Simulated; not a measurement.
# Al3Ag5: from a guess to a relaxed structure, part 3 of 3

Where does this trial cell of Al3Ag5 go when cell and atoms are let free?

DFT PBE, scalar-relativistic, plane waves, PAW.

## (4) Final relaxation

The end of the coarse run is made exact in the group found at a tolerance of 0.06 Å and reduced to its primitive cell.

The input, input.yaml:

```yaml
crystal:
  lattice:
    - [5.4372071413, 0.0, 0.0]
    - [0.0, 5.4372071413, 0.0]
    - [0.0, 0.0, 5.4372071413]
  atoms:
    - { symbol: Al, position: [0.0, 0.5, 0.5] }
    - { symbol: Al, position: [0.5, 0.0, 0.5] }
    - { symbol: Al, position: [0.5, 0.5, 0.0] }
    - { symbol: Ag, position: [0.5, 0.0, 0.0] }
    - { symbol: Ag, position: [0.0, 0.5, 0.0] }
    - { symbol: Ag, position: [0.0, 0.0, 0.5] }
    - { symbol: Ag, position: [0.5, 0.5, 0.5] }
    - { symbol: Ag, position: [0.0, 0.0, 0.0] }
basis:
  ecutwfc: 420
kpoints:
  mp_grid: { grid: [8, 8, 8] }
hamiltonian:
  xc: pbe
scf:
  occupations: { method: gaussian, width: 0.1 }
output:
  forces: true
  stress: true
  eigenvalues: true
  write_density: true
  write_potential: true
  elf: true
  volumetric_format: npy
relax:
  adjacent_minimum: "off"
  f_tol: 0.01
  max_steps: 80
  cell: { stress_tol: 0.05 }
```

Command:

```
$ dft run input.yaml --threads 1 --pin off --max-ram 2560MiB --backend cpu --events-out ev --progress --plain --runs-dir out
```

Log, shortened:

```text
Warning: RAYON_NUM_THREADS=1 ignored (pool sized by the plan → 1); use --threads N
[...]
Pseudopotentials: kind: paw
Pseudopotential: Al, paw, valence charge 3, recommended cutoff 420 eV (normal), Al.paw
Pseudopotential: Ag, paw, valence charge 19, recommended cutoff 420 eV (normal), Ag.paw
Functional definition: PBE
[...]
Crystal: 8 atoms, lattice volume = 160.741 Å³
[...]
  cell:  # Å, volume = 160.7414 Å³
    - [5.4372071413, 0.0, 0.0]
    - [0.0, 5.4372071413, 0.0]
    - [0.0, 0.0, 5.4372071413]
  atoms:
    - { symbol: Al, position: [0.0, 0.5, 0.5] }
    - { symbol: Al, position: [0.5, 0.0, 0.5] }
    - { symbol: Al, position: [0.5, 0.5, 0.0] }
    - { symbol: Ag, position: [0.5, 0.0, 0.0] }
    - { symbol: Ag, position: [0.0, 0.5, 0.0] }
    - { symbol: Ag, position: [0.0, 0.0, 0.5] }
    - { symbol: Ag, position: [0.5, 0.5, 0.5] }
    - { symbol: Ag, position: [0.0, 0.0, 0.0] }
```

Wall time 20 s (1 thread of Intel Xeon 6975P-C (Granite Rapids), shared host); peak memory 0.61 GiB.

Step by step:

```csv
step,E - E(step 1) (eV/cell),largest force component (eV/Å),pressure (GPa),volume (Å³)
1,0.0000,0.0000,0.02,160.74
2,0.0000,0.0000,0.02,160.74
```

Step 1 is the start. Step 2 repeats the geometry before it on a plane-wave basis chosen anew for that cell, so its energy need not be comparable with the rows above.

|  | before | after | change |
| --- | --- | --- | --- |
| a (Å) | 5.437 | 5.437 | 0.0 % |
| b (Å) | 5.437 | 5.437 | 0.0 % |
| c (Å) | 5.437 | 5.437 | 0.0 % |
| volume (Å³/atom) | 20.09 | 20.09 | 0.0 % |
| shortest distance (Å) | 2.719 | 2.719 | 0.0 % |
| space group (0.01 Å) | Pm-3m | Pm-3m | same |

Forces and stress were held to the start's 48 operations: a distortion of lower symmetry was not tested.

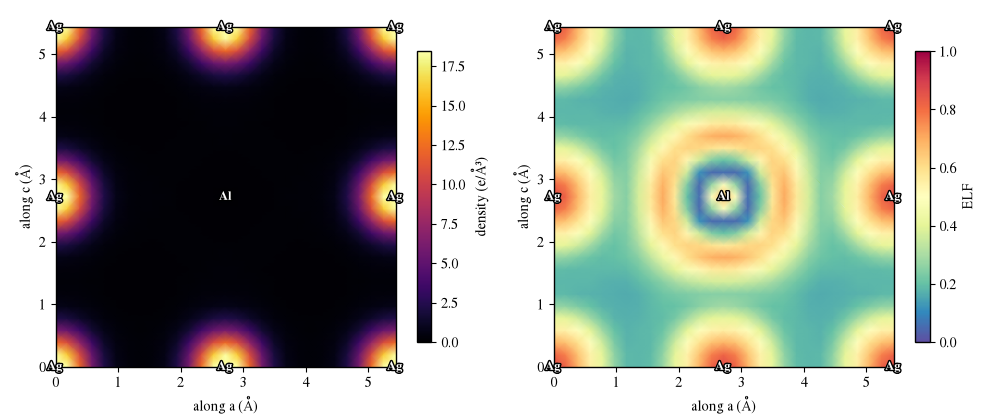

Density (left) and ELF (right) in a lattice plane of the grid's cell (edges 5.44 and 5.44 Å, at 0.000 of the third edge), which holds Al and Ag. Only atoms in the plane are labelled; the density scale stops at 18.44 e/Å³. Both are smooth fields of the valence electrons: close to the nuclei they are not physical.

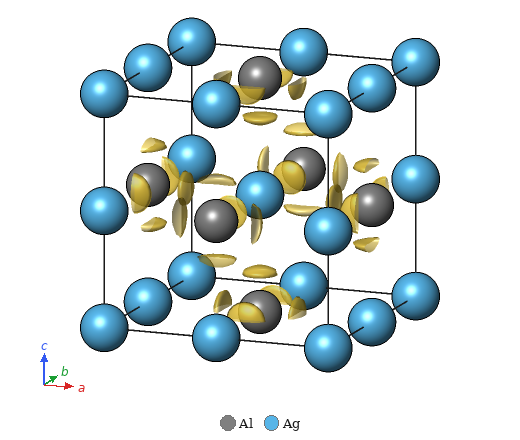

Surface of ELF = 0.65, drawn in one cell.

The highest ELF values outside the cores: 0.71 on the Al–Ag line, 1.0 Å from Al.

## (5) Changing settings: ecutwfc 200 eV, mp_grid.grid [5, 5, 5], occupations.method fermi_dirac, occupations.width 0.2

Edit input.yaml of step 4 so:

```diff
@@ -15,5 +15,5 @@
 basis:
-  ecutwfc: 420
+  ecutwfc: "200 eV"
 kpoints:
-  mp_grid: { grid: [8, 8, 8] }
+  mp_grid: { grid: [5, 5, 5] }
 hamiltonian:
@@ -21,15 +21,6 @@
 scf:
-  occupations: { method: gaussian, width: 0.1 }
+  occupations: { method: fermi_dirac, width: 0.2 }
 output:
   forces: true
+  eigenvalues: true
   stress: true
-  eigenvalues: true
-  write_density: true
-  write_potential: true
-  elf: true
-  volumetric_format: npy
-relax:
-  adjacent_minimum: "off"
-  f_tol: 0.01
-  max_steps: 80
-  cell: { stress_tol: 0.05 }
```

Command:

```
$ dft run input.yaml --threads 1 --pin off --max-ram 2560MiB --backend cpu --events-out ev --progress --plain --runs-dir out
```

Log, shortened:

```text
Warning: basis.ecutwfc = 200 eV is below the records' recommended 420 eV, and the density's cutoff is lower with it unless basis.ecutrho_ratio is high enough to keep the records' density cutoff: compare with a run at a higher cutoff
Warning: RAYON_NUM_THREADS=1 ignored (pool sized by the plan → 1); use --threads N
band count auto-derived: 66 (N_el = 104.0; filled up to band 52; 63 by the electrons, moments and atoms)
[...]
Pseudopotentials: kind: paw
Pseudopotential: Al, paw, valence charge 3, recommended cutoff 420 eV (normal), Al.paw
[...]
  atom   3  Al    -0.00000000    -0.00000000    -0.00000000
  atom   4  Ag     0.00000000    -0.00000000     0.00000000
  atom   5  Ag     0.00000000    -0.00000000     0.00000000
  atom   6  Ag     0.00000000    -0.00000000    -0.00000000
  atom   7  Ag     0.00000000    -0.00000000     0.00000000
  atom   8  Ag     0.00000000    -0.00000000     0.00000000
[...]
--- Stress (GPa, compression-positive) ---
       -3.192082       0.000000       0.000000
        0.000000      -3.192082       0.000000
       -0.000000       0.000000      -3.192082
  P = ⅓ Tr σ = -3.1921 GPa (-31.921 kbar)
--- Band table (eV; the first three rows and the last of 10) ---
[...]
```

Run time: 1.3 s. Hardware: 1 thread of Intel Xeon 6975P-C (Granite Rapids), shared host; peak memory 0.37 GiB.

| run | ending | energy change | pressure (GPa) | gap (eV) | force (eV/Å) | cycles | time |
| --- | --- | --- | --- | --- | --- | --- | --- |
| step 4 | converged | 0 | 0.0 | 0.00 | 0.00 | - | 20 s |
| variant | converged | +6.56 eV/atom (σ→0) | -3.2 | 0.00 | 0.00 | 9 | 1.3 s |

Changing the cutoff, k-point mesh and smearing moves the energy by +6.56 eV/atom (σ→0 values), and the pressure goes from 0.0 to -3.2 GPa. More than one kind of setting changed, and this run alone doesn't tell their shares apart. The log warns that the cutoff is under what these potentials recommend, so the shift holds truncation error. The variant is not converged in its settings.

## (6) Results

The summary covers parts 1 to 3. Changes of volume or cell count from the first structure of part 1.

```
                              quantity                                                                      value
symmetry at the end (tolerance 0.05 Å)                                                space group Pm-3m (No. 221)
                     conventional cell  a = 5.437 Å, b = 5.437 Å, c = 5.437 Å, α = 90.00°, β = 90.00°, γ = 90.00°
                                volume                                                              20.09 Å³/atom
              energy over the elements                                                              +0.29 eV/atom
                       gap on the mesh                                                               none (metal)
```

What this shows: The space group Pm-3m (No. 221) is kept, and the volume per atom grows by 56.0 % from the first guess. The formation energy is positive, so the separate elements lie lower. No finished test with a distortion of lower symmetry is shown, so the end may be a saddle point.
